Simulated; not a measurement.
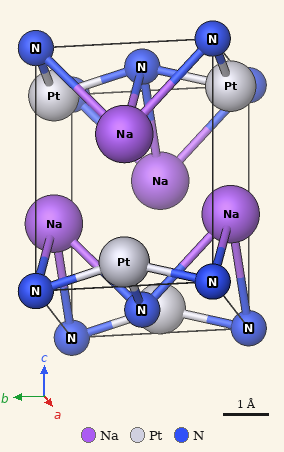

A crystal of NaPtN (built on the CaClF-129 type type), before the relaxation. Style: ball-and-stick. Shown: the cell of the calculation, from a free direction.

Computed with DFT, r2SCAN+rVV10, plane waves, PAW.

Input file:
```yaml
crystal:
  lattice:
    - [4.0288784941, 0.0, 0.0]
    - [0.0, 4.0288784941, 0.0]
    - [0.0, 0.0, 5.6245184068]
  atoms:
    - { symbol: Na, position: [0.0, 0.5, 0.6265609896] }
    - { symbol: Na, position: [0.5, 0.0, 0.3734390104] }
    - { symbol: Pt, position: [0.5, 0.0, 0.9000285655] }
    - { symbol: Pt, position: [0.0, 0.5, 0.0999714345] }
    - { symbol: "N", position: [0.5, 0.5, 0.0] }
    - { symbol: "N", position: [0.0, 0.0, 0.0] }
kpoints:
  mp_grid: { grid: [6, 6, 4] }
hamiltonian:
  xc: r2scan
  dispersion: rvv10
scf:
  occupations: { method: fermi_dirac, width: 0.03 }
relax:
  f_tol: 0.01
  cell: {}
  max_steps: 120
```

Run as
```bash
dft run input.yaml --threads 2 --pin off --max-ram 2211MiB --backend cpu --events-out ev --progress --plain --runs-dir out
```

**What does the optimiser find from here?**

The largest moves relative to the cell, 0.009 Å, are those of Pt3 and Pt4. Pt4 goes along +c. Largest moves by element: Pt 0.009 Å, Na 0.001 Å. N stays in place. Cell: a = b 4.029 → 4.045 Å (+0.4 %), c 5.625 → 5.536 Å (−1.6 %). Volume −0.8 %. Among the contacts that change: Na1–Pt4 2.962 → 2.907 Å, Na1–Pt4 (another image) 2.663 → 2.629 Å, Na1–N5 2.910 → 2.891 Å, Pt3–N5 2.091 → 2.099 Å. The space group stays P4/nmm (No. 129). After 3 accepted moves (4 points after the start) the energy has fallen by 2.1 meV per atom. Largest force component: 0.096 eV/Å at the start, 0.00028 eV/Å at the end. Pressure: 0.47 GPa at the start and 0.00 GPa at the end. The SCF was repeated once at an unchanged geometry on a basis and grid sized afresh for the cell, which shifted the energy by less than 0.05 meV per atom at most.

The structure at the end:

```xyz
6
Lattice="4.0450 0.0000 0.0000 0.0000 4.0450 0.0000 0.0000 0.0000 5.5355" Properties=species:S:1:pos:R:3 pbc="T T T"
Na    0.0000    2.0225    3.4695
Na    2.0225    0.0000    2.0660
Pt    2.0225    0.0000    4.9727
Pt    0.0000    2.0225    0.5628
N     2.0225    2.0225    0.0000
N     0.0000    0.0000    0.0000
```

The end point in the same view:

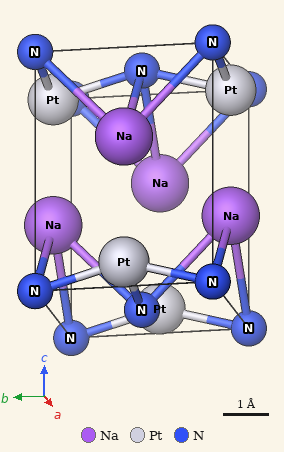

Run time: the r2SCAN+rVV10 relaxation behind this (6 atoms in its input) took 25 s of wall time on 2 threads of Intel Xeon 6975P-C (Granite Rapids), with a peak memory of 0.78 GiB. The host was shared with other jobs. The program was a development build.
